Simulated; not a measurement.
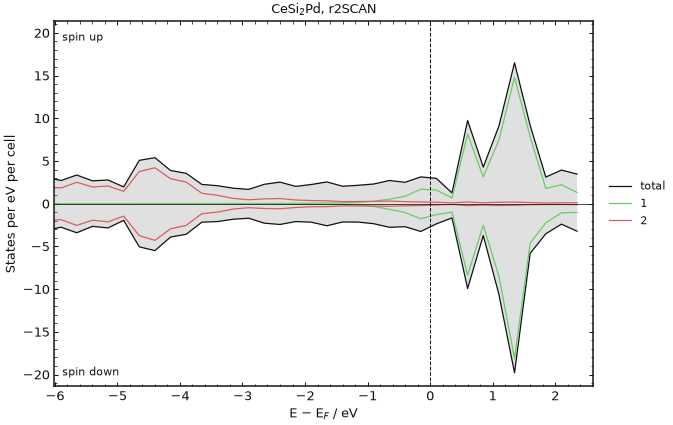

Density of states. Energies are counted from the Fermi level. The partial curves are projected on Löwdin-orthogonalised atomic shells. Spin-down states are drawn negative.

System: CeSi₂Pd, space group P1, 8 atoms in the cell; a = 4.15 Å, b = 8.83 Å, c = 4.32 Å, α = 88.82°, β = 87.48°, γ = 75.11°.

Computed with an electronic-structure code: DFT with r2SCAN, PAW plane waves, spin-polarised, 5×2×4 k mesh, 500 eV cutoff.

### Assign each number in the legend. The candidates: Ce 4f, Pd 4d.

1 is Ce 4f; 2 is Pd 4d.

### Metal or insulator, and how many states lie at the Fermi level?

It is a metal. The density of states at the Fermi level is about 5.9 per eV and cell (mean within 0.25 eV), or 0.73 per atom.

The run may have settled in a state above the lowest, so this need not be the ground state. The structure was built from a prototype or by substitution, so it need not be a known phase.

The run behind this (8 atoms in its input) took 8.5 min on one thread (processor not recorded). The program was a development build.
